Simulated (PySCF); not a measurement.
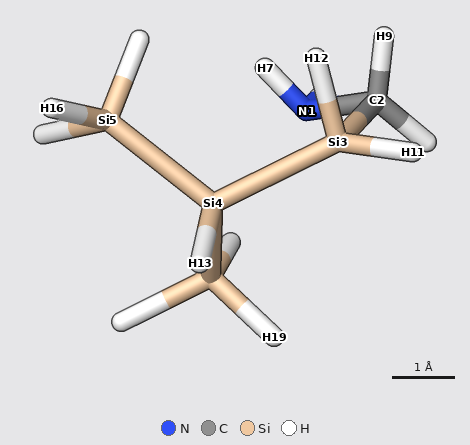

Fig. 1: The structure as given in the input (stick view, seen at a tilt; atoms are numbered from 1 in the order of the input).

**NMR shielding calculation of CH$_{13}$NSi$_{4}$**

CH$_{13}$NSi$_{4}$, SMILES NC[SiH2][SiH]([SiH3])[SiH3], computed with GIAO PBE0/pcSseg-1 NMR shielding, non-relativistic, gas phase (PySCF 2.14.0).

The geometry comes from this level: GFN2-xTB, MD frame at 425 fs, 600 K. It belongs to a series of runs on one base structure; here: MD frame at 425 fs, 600 K. Figures and captions count atoms from 1; the log counts them from 0 in places.

**The input**
```
{"job": {"kind": "nmr", "xc": "PBE0", "basis": "pcSseg-1", "pop": false}, "charge": 0, "multiplicity": 1}
N     -1.754300     0.747000    -0.656100
C     -2.210700     0.794400     0.705600
Si    -0.641300     0.077500     1.739500
Si     1.314000    -0.295000     0.617600
Si     1.374200    -2.132500    -0.583000
Si     1.382700     1.509400    -0.824100
H     -1.783400    -0.178600    -1.014800
H     -2.502000     1.110000    -1.180700
H     -2.902700    -0.024300     0.909500
H     -2.366000     1.876700     0.991100
H     -0.949800     0.467200     3.078800
H     -1.226800    -1.282200     1.720300
H      2.623600    -0.316100     1.507000
H      1.700000    -1.955000    -2.097700
H     -0.029400    -2.596200    -0.699300
H      2.230700    -3.299000    -0.303800
H      2.693800     1.360000    -1.806500
H      0.283800     1.887500    -1.640500
H      1.537300     2.629600     0.058200
```

The first line tells a small driver script what to run in PySCF; the rest is the geometry in Å.

Launch command:
```bash
OMP_NUM_THREADS=1 python <driver script> task.json out
```

**Log**
```
coarse grid: 16704 points
cycle   1  E = -1257.8321498069  dE =  1.007e-01  |g| = 3.750e-01  |ddm| = 3.796e+00
cycle   2  E = -1257.8185054070  dE =  1.364e-02  |g| = 4.511e-01  |ddm| = 8.363e-01
cycle   3  E = -1257.8664005775  dE = -4.790e-02  |g| = 5.129e-02  |ddm| = 5.274e-01
cycle   4  E = -1257.8670083835  dE = -6.078e-04  |g| = 1.019e-02  |ddm| = 5.989e-02
cycle   5  E = -1257.8670303515  dE = -2.197e-05  |g| = 5.560e-03  |ddm| = 1.837e-02
cycle   6  E = -1257.8670385070  dE = -8.155e-06  |g| = 6.790e-04  |ddm| = 5.988e-03
final grid: 139744 points
cycle   7  E = -1257.8971379444  dE = -2.273e-05  |g| = 6.173e-03  |ddm| = 2.445e-02
cycle   8  E = -1257.8971316145  dE =  6.330e-06  |g| = 8.014e-03  |ddm| = 1.288e-02
cycle   9  E = -1257.8971461167  dE = -1.450e-05  |g| = 4.427e-04  |ddm| = 7.590e-03
cycle  10  E = -1257.8971461578  dE = -4.115e-08  |g| = 1.006e-04  |ddm| = 8.267e-04
cycle  11  E = -1257.8971461611  dE = -3.328e-09  |g| = 3.737e-05  |ddm| = 2.464e-04
cycle  12  E = -1257.8971461616  dE = -4.702e-10  |g| = 1.088e-05  |ddm| = 6.638e-05
```

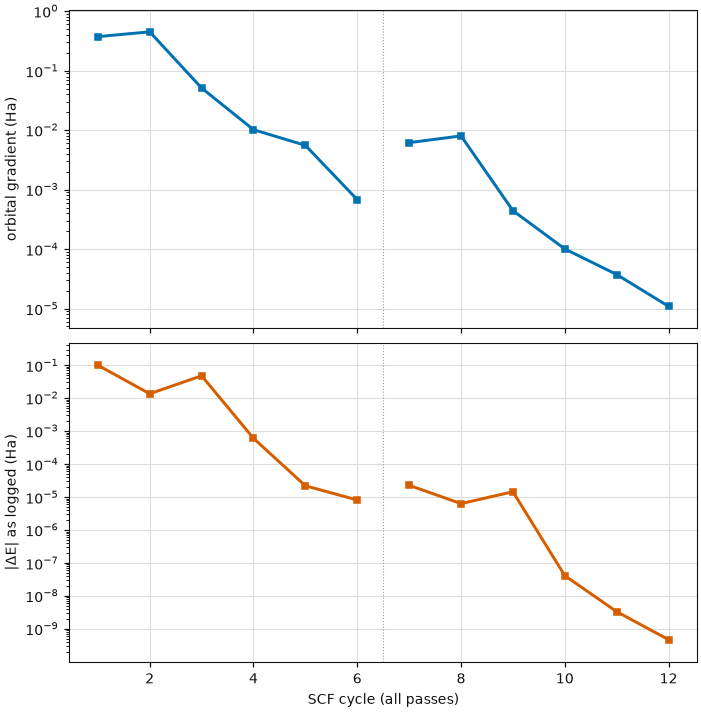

Fig. 2: Convergence of the self-consistent field: orbital gradient and size of the energy change against the SCF cycle. The dotted line marks the change from a coarse to the final integration grid. The first 6 cycles use a coarse grid, the final grid takes over at cycle 7, and the field converges after 12 cycles in all.

```
converged SCF energy = -1257.8971461616

GIAO shielding tensors (ppm)
atom      isotropic    diamagn.    paramagn.     s11        s22        s33       span
  0 N      237.832     314.372     -76.540    212.492    239.422    261.582     49.090
  1 C      150.022     254.239    -104.217    119.707    143.182    187.178     67.470
  2 Si     437.708     880.713    -443.005    360.709    450.138    502.278    141.570
  3 Si     499.150     882.160    -383.010    444.562    482.771    570.116    125.554
  4 Si     455.247     880.760    -425.513    408.895    453.090    503.755     94.860
  5 Si     446.222     879.195    -432.972    406.811    432.277    499.578     92.766
  6 H       32.542      35.056      -2.514     27.188     31.493     38.945     11.758
  7 H       32.185      31.805       0.380     23.067     30.079     43.409     20.343
  8 H       27.100      30.315      -3.214     22.562     25.870     32.868     10.306
  9 H       27.418      29.280      -1.862     23.760     26.566     31.928      8.169
 10 H       28.184      29.880      -1.696     23.565     26.014     34.973     11.409
 11 H       27.749      31.152      -3.403     23.772     26.905     32.571      8.800
 12 H       27.019      28.268      -1.249     22.924     24.528     33.605     10.681
 13 H       26.863      28.327      -1.465     23.137     25.519     31.932      8.795
 14 H       27.898      29.866      -1.969     23.861     26.992     32.840      8.979
 15 H       27.664      28.881      -1.217     23.816     24.744     34.433     10.617
 16 H       26.009      26.635      -0.626     22.342     23.921     31.765      9.423
 17 H       27.023      29.379      -2.356     21.300     28.240     31.528     10.228
 18 H       28.118      29.506      -1.388     24.714     25.821     33.819      9.106
```

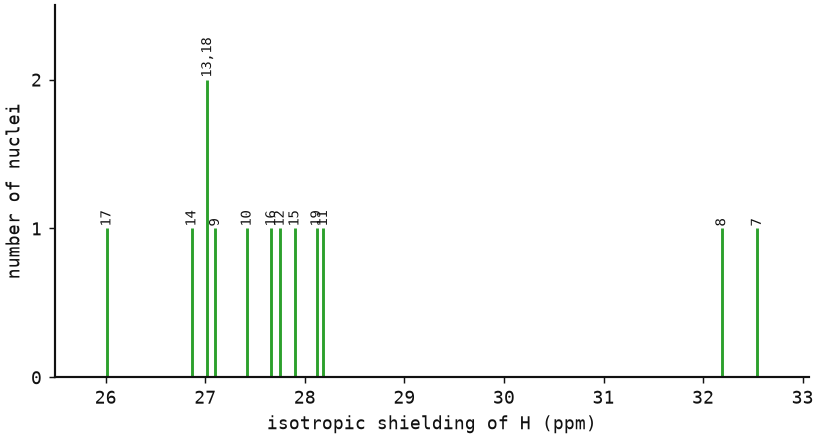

Fig. 3: Isotropic shieldings of the hydrogen nuclei in this fixed geometry, labelled by atom number; shielding grows to the right, so chemical shift grows to the left. The least shielded is H17 (26.0 ppm), the most shielded H7 (32.5 ppm).

**Key numbers**

```tsv
quantity	value
outcome	converged
total energy	−1257.897146 hartree
HOMO	−6.81 eV
LUMO	−1.15 eV
dipole moment	1.91 D
isotropic shielding, N	237.8 ppm
isotropic shielding, C	150.0 ppm
isotropic shielding, Si	437.7 to 499.1 ppm
isotropic shielding, H	26.0 to 32.5 ppm
hardware	1 CPU thread, shared host
wall time	77 s
peak memory	0.93 GiB
```
